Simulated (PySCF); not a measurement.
## Electronic structure of C4H7F2O2Si (doublet) in real space

| atom | x (Å) | y (Å) | z (Å) |
| --- | --- | --- | --- |
| O | 0.9987 | 1.7177 | 1.1635 |
| C | 0.0941 | 1.3886 | 0.4253 |
| C | -0.2932 | -0.0042 | 0.1091 |
| Si | -1.5335 | -0.2888 | 1.5677 |
| C | -0.9330 | -0.1782 | -1.2638 |
| F | -2.2245 | 0.2917 | -1.2125 |
| O | 0.7078 | -0.9801 | 0.3815 |
| C | 1.9057 | -0.8337 | -0.2653 |
| F | 1.7838 | -1.1596 | -1.6019 |
| H | -0.5858 | 2.1323 | -0.0310 |
| H | -0.7890 | -0.4927 | 2.7965 |
| H | -2.6521 | 0.6405 | 1.5565 |
| H | -0.9798 | -1.2392 | -1.5253 |
| H | -0.4166 | 0.3788 | -2.0526 |
| H | 2.6042 | -1.5520 | 0.1752 |
| H | 2.3057 | 0.1877 | -0.2342 |

Geometry: GFN2-xTB.

Level of theory: UKS B3LYP, pcH-1 on C F H O Si, non-relativistic, mean-field spin-orbit, GIAO (PySCF).

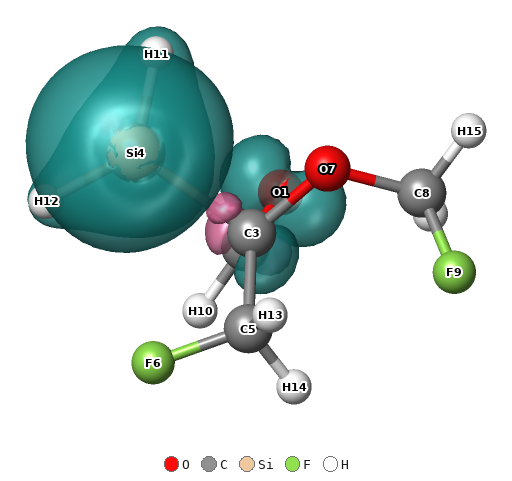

Figure 1. Isosurfaces of the spin density at +0.015 (teal) and −0.015 e/Å³ (pink), seen at a tilt.

Question: Describe the spin distribution.

Answer: The unpaired spin (1 electron) lies mostly on Si4 (about 0.8) and O1 (about 0.1), in electrons by Hirshfeld's partition.

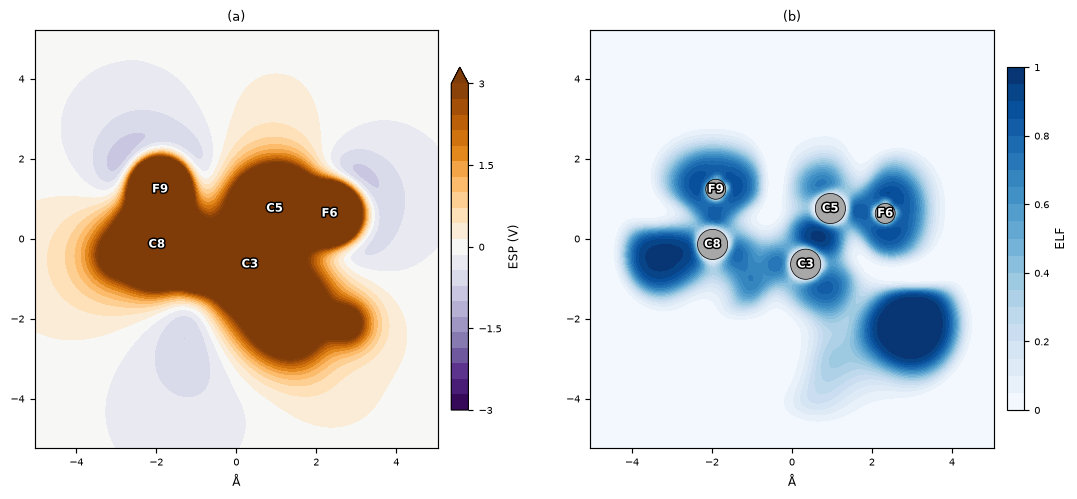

Figure 2. (a) molecular electrostatic potential; (b) ELF on the plane of atoms C3, C5 and F6. Grey discs cover the atomic cores in the ELF map.

Question: Interpret the plot.

Answer: The section cuts through C and F sites. C–F (1.38 Å): the ELF peaks at about 0.85 between the atoms; a polar covalent bond. C–C (1.52 Å): the ELF peaks at about 0.95 between the atoms: localised, covalent bonding. The ELF also peaks beside F6 and F9, away from the bonds: non-bonding electrons, paired or unpaired. In this plane, outside the dense part of the molecule, the potential is most negative (−0.9 V) near F9.

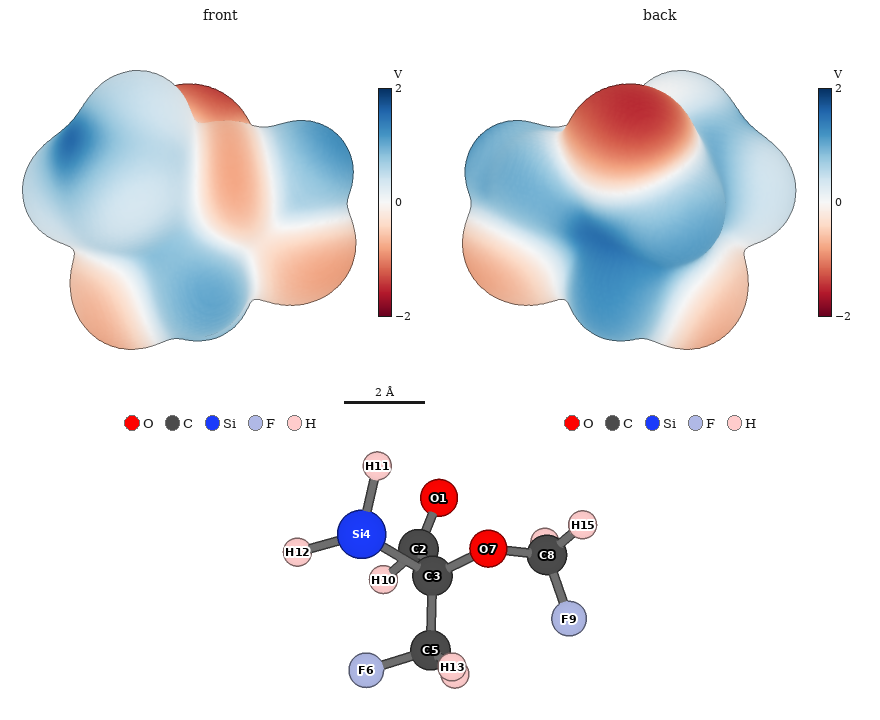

Figure 3. The molecular electrostatic potential painted on the density surface at 0.002 e/bohr³, seen from the front and from behind; red is negative and blue positive. The bare structure is drawn below in the same view.

Question: Which sites attract a positive test charge, and which a negative one?

Answer: A positive charge is drawn to the negative regions and a negative charge to the positive ones. The most negative region (about −1.5 V) lies over O1, the most positive (about +1.5 V) over C2, C3, Si4 and H14. O1 is a likely acceptor of a hydrogen bond.

Run time: the PySCF run behind this (16 atoms in its input) took 74 s of wall time on one thread of Intel Xeon 6975P-C, with a peak memory of 1.1 GiB. The host was shared with other jobs.
